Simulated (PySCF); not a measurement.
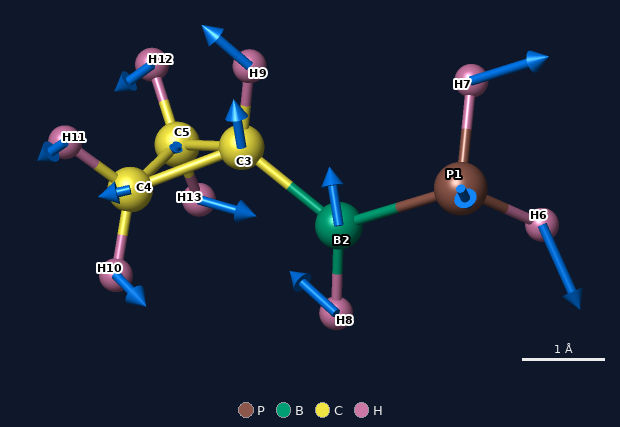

A relaxation of C3H8BP. The starting structure is drawn; blue arrows show the displacements, 10 times their true length. The two geometries are superimposed by the best rigid fit.

Style: ball-and-stick. Shown from a free direction.

The start comes from GFN2-xTB. Its atoms were then displaced at random by about 0.01 Å.

The calculation used PBE0-D3(BJ)/def2-SVP geometry optimisation, gas phase in PySCF 2.14.0, density-fitted response routines. 

Which element moves most?

Answer. Hydrogen: up to 0.12 Å, against 0.07 Å for boron.

Describe the change and its energy.

Answer. The largest moves after the best rigid fit, 0.12 Å, are those of H6 and H7. Largest moves by element: H 0.12 Å, B 0.07 Å, C 0.06 Å, P 0.05 Å. Some distances before and after: C3–C4 1.471 → 1.526 Å, P1–H7 1.380 → 1.423 Å, B2–H8 1.178 → 1.213 Å, P1–H6 1.390 → 1.421 Å. Among the angles between lasting bonds that change: H6–P1–H7 94.9° → 98.5°, B2–P1–H6 98.1° → 101.5°, B2–C3–C5 120.0° → 116.7°. After 5 geometry steps the energy has fallen by 14.8 kJ/mol. The run took 22 s on 1 thread of Intel(R) Xeon(R) Platinum 8488C, on a shared host.
